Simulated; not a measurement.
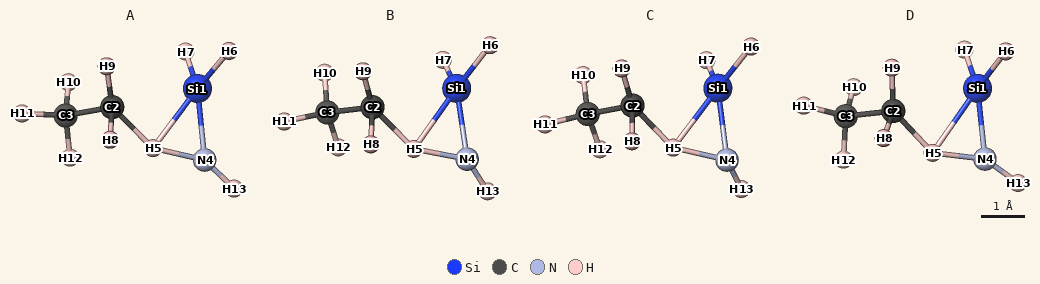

4 geometries from one constrained relaxation of C2H9NSi, in shuffled order. Style: ball-and-stick. Shown at a tilt.

The reaction that was planned forms C2–H5 and breaks Si1–C2, N4–H5 (atoms numbered from 1 in input order).

Method: RKS PBE0-D4/def2-SVP. (held fixed: the distance between atoms 2 (C) and 5 (H), the distance between atoms 1 (Si) and 2 (C), the distance between atoms 4 (N) and 5 (H), counting from 1; force threshold 0.04 eV/Å; at most 150 steps)

**Order the frames from highest to lowest energy.**

D, A, B, C. They are steps 0, 3, 7, 15, at +6.16 kcal/mol, +1.50 kcal/mol, +0.35 kcal/mol relative to the last. After 15 geometry steps the energy has fallen by 6.16 kcal/mol. Largest force component left free by the constraints: 0.98 eV/Å at the start, 0.02 eV/Å at the end. The largest move after the best rigid fit is that of H12, 0.55 Å. By element the largest moves are H 0.55 Å, N 0.30 Å, C 0.13 Å, Si 0.01 Å. Some distances before and after: Si1–H5 1.877 → 1.809 Å, Si1–N4 1.656 → 1.697 Å, Si1–H6 1.468 → 1.497 Å, C2–H8 1.097 → 1.114 Å. Among the angles between lasting bonds that change: H5–N4–H13 152.8° → 128.3°, H5–C2–H8 87.0° → 67.4°, C2–H5–N4 141.7° → 147.8°. The run took 21 s on 4 threads of Arm Neoverse V2 (shared host).
